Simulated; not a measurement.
# H3O+ (oxonium): levels of theory compared

We compute a comparison of 6 runs (B3LYP/6-31G, UB3LYP/3-21G, UPBE/6-31G, UPBE0/3-21G, UPBE0/6-31G, revPBE/6-31G) of H3O+ (oxonium). 

The results are computed with an electronic-structure code.

### 1 Starting point

The species is H3O+ (4 atoms), meant as a singlet with charge +1. SMILES: `[OH3+]`. The H4–O1 distance was set to 1.230 Å, away from the relaxed value.

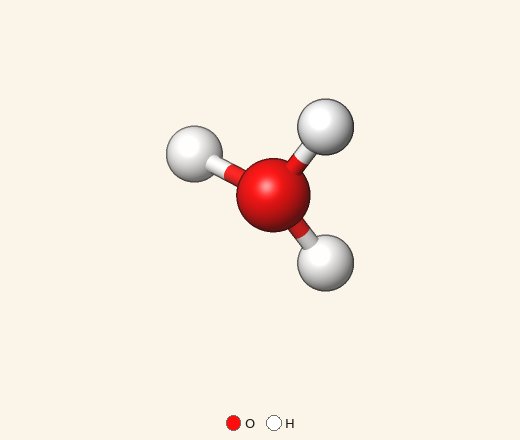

Viewed from a chosen angle; oxygen red, hydrogen white.

### 2 The energy at B3LYP/6-31G (run 1)

in.yaml

```yaml
crystal:
  periodic: [false, false, false]
  atoms:
    - {symbol: O, position_ang: [0.244284, 0.046684, -0.272674]}
    - {symbol: H, position_ang: [0.262464, 1.027144, -0.199304]}
    - {symbol: H, position_ang: [-0.365176, -0.258916, -0.981454]}
    - {symbol: H, position_ang: [0.003130, -0.491800, 0.806120]}
basis:
  gaussian: {orbitals: 6-31G}
hamiltonian: {xc: {name: B3LYP}}
total_charge: 1
accuracy: high
```

Run with:

```bash
$ dft run in.yaml --threads 1 --pin off --max-ram 2610MiB --events-out events.jsonl --progress --plain --runs-dir runs
```

What it wrote:

```text
Warning: RAYON_NUM_THREADS=1 ignored (pool sized by the plan → 1); use --threads N
Functional definition: B3LYP
  name "B3LYP"
  parameter a0 = 0.2
  parameter ax = 0.72
  parameter ac = 0.81
  exchange = (1 - a0 - ax)*slater_x + ax*b88_x + a0*exact_x
  correlation = (1 - ac)*vwn_rpa_c + ac*lyp_c
283 factors; integrals over basis functions are off by at most 3.3e-9 eV
mean field evaluation 1: about -2070.5674 eV, gradient 9.2e1 eV
mean field evaluation 2: about -2050.3214 eV, gradient 1.3e2 eV
mean field evaluation 4: about -2085.5845 eV, gradient 4.3e-1 eV
mean field evaluation 8: about -2085.5745 eV, gradient 3.1e-3 eV
mean field evaluation 16: about -2085.5745 eV, gradient 1.1e-7 eV
mean field -2085.57451944 eV, -76.6434499363 hartree, gradient 7.7e-9 eV, S^2 0.000000; 0 other end points of the search recorded, 0 dependent functions left out
reference -2085.57453852 eV, -76.6434506376 hartree; 5, 5 occupied and 10, 10 virtual orbitals, 283 factors
Total energy: -2085.57453852 eV, -76.6434506376 hartree
```

Run time: 0.2 s. Hardware: 1 thread of AMD EPYC 9R45 (Zen 5), shared host.

### 3 A single-point energy at UB3LYP/3-21G (run 2)

in.yaml: that of step 2 with these lines changed.

```diff
@@ -8,5 +8,6 @@
 basis:
-  gaussian: {orbitals: 6-31G}
+  gaussian: {orbitals: 3-21G.json}
+total_charge: 1
+magnetization: {spin_polarized: true, initial_magnetization: 0}
 hamiltonian: {xc: {name: B3LYP}}
-total_charge: 1
 accuracy: high
```

The basis set 3-21G is read from a file made from the Basis Set Exchange's data (not shown).

Run with:

```bash
$ dft run in.yaml --threads 1 --pin off --max-ram 2610MiB --events-out events.jsonl --progress --plain --runs-dir runs
```

What it wrote, shortened:

```text
Warning: RAYON_NUM_THREADS=1 ignored (pool sized by the plan → 1); use --threads N
[... 7 set-up lines as earlier in the session ...]
233 factors; integrals over basis functions are off by at most 3.3e-9 eV
mean field evaluation 1: about -2062.7935 eV, gradient 6.4e1 eV
mean field evaluation 2: about -2050.2153 eV, gradient 8.1e1 eV
mean field evaluation 4: about -2074.9285 eV, gradient 3.6e-1 eV
mean field evaluation 8: about -2074.9215 eV, gradient 2.5e-3 eV
mean field evaluation 16: about -2074.9215 eV, gradient 1.4e-8 eV
mean field -2074.92149451 eV, -76.2519584911 hartree, gradient 1.4e-8 eV, S^2 0.000000; 0 other end points of the search recorded, 0 dependent functions left out
reference -2074.92151329 eV, -76.2519591811 hartree; 5, 5 occupied and 10, 10 virtual orbitals, 233 factors
Total energy: -2074.92151329 eV, -76.2519591811 hartree
```

Wall time 0.32 s (1 thread of AMD EPYC 9R45 (Zen 5), shared host).

### 4 The energy at UPBE/6-31G (run 3)

job.yaml

```yaml
crystal:
  periodic: [false, false, false]
  atoms:
    - symbol: O
      position_ang: [0.244284, 0.046684, -0.272674]
    - symbol: H
      position_ang: [0.262464, 1.027144, -0.199304]
    - symbol: H
      position_ang: [-0.365176, -0.258916, -0.981454]
    - symbol: H
      position_ang: [0.003130, -0.491800, 0.806120]
basis:
  gaussian:
    orbitals: 6-31G
total_charge: 1
magnetization:
  spin_polarized: true
  initial_magnetization: 0
hamiltonian:
  xc: pbe
accuracy: high
```

Run with:

```bash
$ dft run job.yaml --threads 1 --pin off --max-ram 2610MiB --events-out events.jsonl --progress --plain --runs-dir runs
```

What it wrote:

```text
Warning: RAYON_NUM_THREADS=1 ignored (pool sized by the plan → 1); use --threads N
Functional definition: PBE
  name "PBE"
  parameter kappa = 0.804
  parameter beta = 0.06672455060314922
  exchange = pbe_x(kappa = kappa, mu = beta*pi^2/3)
  correlation = pbe_c(beta = beta)
283 factors; integrals over basis functions are off by at most 3.3e-9 eV
mean field evaluation 1: about -2065.2342 eV, gradient 7.1e1 eV
mean field evaluation 2: about -2022.0449 eV, gradient 1.1e2 eV
mean field evaluation 4: about -2083.3184 eV, gradient 1.0e0 eV
mean field evaluation 8: about -2083.3142 eV, gradient 6.0e-3 eV
mean field evaluation 16: about -2083.3142 eV, gradient 2.1e-8 eV
mean field -2083.31423257 eV, -76.5603859257 hartree, gradient 2.1e-8 eV, S^2 0.000000; 0 other end points of the search recorded, 0 dependent functions left out
reference -2083.31423400 eV, -76.5603859784 hartree; 5, 5 occupied and 10, 10 virtual orbitals, 283 factors
Total energy: -2083.31423400 eV, -76.5603859784 hartree
```

Run time: 0.3 s. Hardware: 1 thread of AMD EPYC 9R45 (Zen 5), shared host.

Runs 4 to 5 aren't shown in full; the table further down has their settings and results.

### 5 A single-point energy at revPBE/6-31G (run 6)

input.yaml

```yaml
crystal:
  periodic: [false, false, false]
  atoms:
    - symbol: O
      position_ang: [0.244284, 0.046684, -0.272674]
    - symbol: H
      position_ang: [0.262464, 1.027144, -0.199304]
    - symbol: H
      position_ang: [-0.365176, -0.258916, -0.981454]
    - symbol: H
      position_ang: [0.003130, -0.491800, 0.806120]
basis:
  gaussian: {orbitals: 6-31G}
total_charge: 1
hamiltonian: {xc: {name: revPBE}}
accuracy: high
```

Run with:

```bash
$ dft run input.yaml --threads 1 --pin off --max-ram 2610MiB --events-out events.jsonl --progress --plain --runs-dir runs
```

What it wrote:

```text
Warning: RAYON_NUM_THREADS=1 ignored (pool sized by the plan → 1); use --threads N
Functional definition: revPBE
  name "revPBE"
  parameter kappa = 1.245
[... 3 set-up lines as earlier in the session ...]
283 factors; integrals over basis functions are off by at most 3.3e-9 eV
mean field evaluation 1: about -2067.2875 eV, gradient 9.9e1 eV
mean field evaluation 2: about -2023.7514 eV, gradient 1.5e2 eV
mean field evaluation 4: about -2085.0031 eV, gradient 1.5e0 eV
mean field evaluation 8: about -2084.9996 eV, gradient 7.3e-3 eV
mean field evaluation 16: about -2084.9996 eV, gradient 4.7e-7 eV
mean field -2084.99957971 eV, -76.6223212910 hartree, gradient 8.2e-9 eV, S^2 0.000000; 0 other end points of the search recorded, 0 dependent functions left out
reference -2084.99958150 eV, -76.6223213565 hartree; 5, 5 occupied and 10, 10 virtual orbitals, 283 factors
Total energy: -2084.99958150 eV, -76.6223213565 hartree
```

It took 0.2 s on 1 thread of AMD EPYC 9R45 (Zen 5), shared host.

### 6 All runs side by side

```csv
run,level,energy (Eh),wall time
1,B3LYP/6-31G,-76.643451,0.2 s
2,UB3LYP/3-21G,-76.251959,0.32 s
3,UPBE/6-31G,-76.560386,0.3 s
4,UPBE0/3-21G,-76.169625,0.5 s
5,UPBE0/6-31G,-76.558602,0.3 s
6,revPBE/6-31G,-76.622321,0.2 s
```

### 7 Summary of results

| quantity | value |
| --- | --- |
| run 6: total energy | -76.62232 Eh |

Totals of different functionals can't be ranked against each other. All runs together took 1.8 s, the longest 0.5 s.
